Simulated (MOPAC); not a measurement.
# B2PH3SO (SMILES B1OBSP1) at MNDOD

Aim: the vertical ionisation energy of B2PH3SO at MNDOD, from 2 runs. 

The calculation is run with MOPAC 23.2.5.

2 further runs of the same task are left out: 2 set aside as unsound or not needed.

## 1. The molecule

B2PH3SO has 8 atoms, charge 0, and is taken as a singlet. As SMILES, `B1OBSP1`. Geometry: optimised at MNDOD. This is one conformer, not always the lowest.

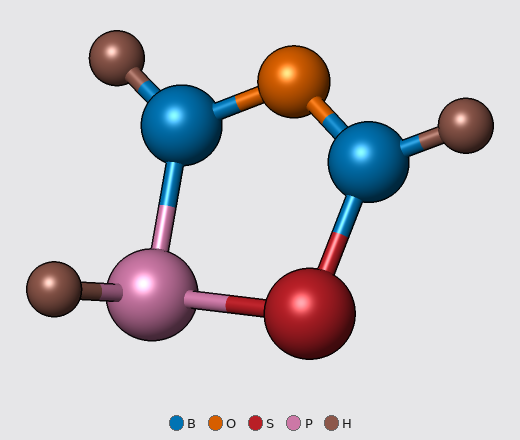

The structure, seen from a chosen angle (boron blue, oxygen orange, sulfur red, phosphorus pink, hydrogen brown).

## 2. Vibrational wavenumbers at MNDOD

Contents of mol.mop:

```
MNDOD FORCE THERMO(298,398,100) AUX(PRECISION=9) THREADS=1
frequencies of B2H3OPS

B     -0.545358 1     0.898031 1     0.374531 1
O      0.789970 1     0.703671 1     0.575026 1
B      1.407674 1    -0.364058 1    -0.071274 1
S      0.389450 1    -1.387819 1    -1.088255 1
P     -1.317860 1    -0.241995 1    -0.889123 1
H     -1.082130 1     1.777617 1     0.930692 1
H      2.557085 1    -0.522147 1     0.081331 1
H     -2.159494 1    -0.996068 1    -0.112462 1
```

Run with:

```console
$ mopac mol.mop
```

mol.out:

```text
MOPAC v23.2.5
MNDOD CALCULATION RESULTS
[...]
           Empirical Formula: H3 O B2 S P  =     8 atoms
      MOLECULAR POINT GROUP   :   C1
[...]
 DIPOLE           X         Y         Z       TOTAL
 POINT-CHG.    -0.700     1.506     0.524     1.742
 HYBRID         0.463    -1.569    -0.965     1.899
 SUM           -0.237    -0.063    -0.441     0.505
          GRADIENT NORM =   0.09880
[...]
          ZERO POINT ENERGY      29.746 KCAL/MOL
[...]
 FREQUENCY           219.71         B 1 -- P 5         +22.6% (159.0%)      1.0%
[...]
 FREQUENCY           353.09         O 2 -- B 3         +27.7% (103.1%)      0.0%
[...]
 FREQUENCY          1485.38         B 1 -- O 2         +35.9% ( 90.9%)     96.6%
[...]
 FREQUENCY          2676.19         P 5 -- H 8         +99.8% (100.0%)     99.9%
[...]
 FREQUENCY          2922.23         B 1 -- H 6         +93.5% ( 98.7%)    100.0%
[...]
 FREQUENCY          2929.58         B 3 -- H 7         +93.3% ( 98.7%)    100.0%
[...]
   TEMP. (K)   PARTITION FUNCTION   H.O.F.    ENTHALPY  HEAT CAPACITY ENTROPY
                                   KCAL/MOL   CAL/MOLE    CAL/K/MOL  CAL/K/MOL
 298.00  VIB.     0.2818D+01                  1277.7319    11.3642     6.3463
         ROT.     0.1307D+06                   888.3052     2.9809    26.3927
         INT.     0.3684D+06                  2166.0371    14.3451    32.7390
         TRA.     0.1021D+28                  1480.5087     4.9681    39.8234
         TOT.                     -113.034    3646.5458    19.3132    72.5624
 298.00  VIB.     0.2818D+01                  1277.7319    11.3642     6.3463
         ROT.     0.1307D+06                   888.3052     2.9809    26.3927
[...]
           FORCE CONSTANT IN CARTESIAN COORDINATES (Millidynes/A)
    ATOM   CHEMICAL       X               Y               Z
   NUMBER   SYMBOL  FORCE CONSTANT  FORCE CONSTANT  FORCE CONSTANT
      1       B        9.856918        7.248258        2.036326
      2       O        9.776494        7.292796        0.784390
      3       B        9.085128        7.551158        1.865295
      4       S        3.992204        4.855377        0.468707
      5       P        4.687402        3.619394        3.945899
      6       H        1.701481        3.660595        0.306985
      7       H        4.697116        0.736357        0.324295
      8       H        1.129083        0.395928        3.244212
[...]
 * JOB ENDED NORMALLY *
[...]
```

Wall time 0.24 s (1 thread of Intel Xeon Platinum 8375C at 2.90GHz (Ice Lake), shared host).

## 3. The doublet cation: the energy at MNDOD

Contents of calc.mop:

```
MNDOD CHARGE=1 DISP 1SCF DOUBLET UHF AUX(PRECISION=9) THREADS=1
B2H3OPS energy

B -0.545358 1 0.898031 1 0.374531 1
O 0.789970 1 0.703671 1 0.575026 1
B 1.407674 1 -0.364058 1 -0.071274 1
S 0.389450 1 -1.387819 1 -1.088255 1
P -1.317860 1 -0.241995 1 -0.889123 1
H -1.082130 1 1.777617 1 0.930692 1
H 2.557085 1 -0.522147 1 0.081331 1
H -2.159494 1 -0.996068 1 -0.112462 1
```

Run with:

```console
$ mopac calc.mop
```

calc.out:

```text
MOPAC v23.2.5
MNDOD CALCULATION RESULTS
[...]
           Empirical Formula: H3 O B2 S P  =     8 atoms
      MOLECULAR POINT GROUP   :   C1
[...]
     SCF FIELD WAS ACHIEVED
[...]
                              SUM =        100.21640 KCAL/MOL = FINAL HEAT OF FORMATION
          TOTAL ENERGY            =       -822.23855 EV
          ELECTRONIC ENERGY       =      -2448.82907 EV
          CORE-CORE REPULSION     =       1626.59051 EV
          COSMO AREA              =        120.35 SQUARE ANGSTROMS
          COSMO VOLUME            =        111.38 CUBIC ANGSTROMS
          IONIZATION POTENTIAL    =         16.064760 EV
          ALPHA SOMO LUMO (EV)    =        -16.065 -5.817
          BETA  SOMO LUMO (EV)    =        -16.127 -8.895
          NO. OF ALPHA ELECTRONS  =         13
          NO. OF BETA  ELECTRONS  =         12
          MOLECULAR WEIGHT        =        103.6769         POINT GROUP:  C1
[...]
                             CARTESIAN COORDINATES
   1    B       -0.545358000     0.898031000     0.374531000
   2    O        0.789970000     0.703671000     0.575026000
   3    B        1.407674000    -0.364058000    -0.071274000
   4    S        0.389450000    -1.387819000    -1.088255000
   5    P       -1.317860000    -0.241995000    -0.889123000
   6    H       -1.082130000     1.777617000     0.930692000
   7    H        2.557085000    -0.522147000     0.081331000
   8    H       -2.159494000    -0.996068000    -0.112462000
           Empirical Formula: H3 O B2 S P  =     8 atoms
      MOLECULAR POINT GROUP   :   C1
[...]
              NET ATOMIC CHARGES AND DIPOLE CONTRIBUTIONS
  ATOM NO.   TYPE          CHARGE      No. of ELECS.   s-Pop       p-Pop       d-Pop
    1          B          -0.052897        3.0529     1.27169     1.78121
    2          O          -0.084768        6.0848     1.73495     4.34982
    3          B           0.003680        2.9963     1.23968     1.75664
    4          S           0.217191        5.7828     1.74179     3.97409     0.06694
    5          P           0.744039        4.2560     1.37602     2.68437     0.19557
    6          H           0.101877        0.8981     0.89812
    7          H           0.110225        0.8898     0.88977
    8          H          -0.039346        1.0393     1.03935
 DIPOLE           X         Y         Z       TOTAL
 POINT-CHG.    -2.902    -0.445    -1.851     3.471
 HYBRID        -0.250     0.762     0.533     0.963
 SUM           -3.152     0.318    -1.319     3.432
[...]
                    (S**2)  =    0.760797
[...]
 * JOB ENDED NORMALLY *
[...]
```

Run time: 0.04 s. Hardware: 1 thread of Intel Xeon Platinum 8375C at 2.90GHz (Ice Lake), shared host.

## 4. Summary of results

Level: MNDOD.

| quantity | value |
| --- | --- |
| run 2, MNDOD: heat of formation | -113.0 kcal/mol |
| run 2, MNDOD: lowest harmonic wavenumber | 220 cm⁻¹ |
| run 2, MNDOD: highest harmonic wavenumber | 2930 cm⁻¹ |
| run 2, MNDOD: zero-point energy | 124.5 kJ/mol |
| doublet cation: total energy | -30.21671 Eh |
| doublet cation: HOMO energy (over α and β) | -16.07 eV |
| doublet cation: LUMO energy (over α and β) | -8.89 eV |
| doublet cation: heat of formation | 100.2 kcal/mol |
| doublet cation: ⟨S²⟩ | 0.761 |
| vertical ionisation energy (to the doublet cation) | 9.247 eV |

**Reading.** Removing an electron at fixed nuclei costs 9.25 eV (892 kJ/mol). All 18 modes (run 2, MNDOD) are real, so the shape is a minimum at this level.
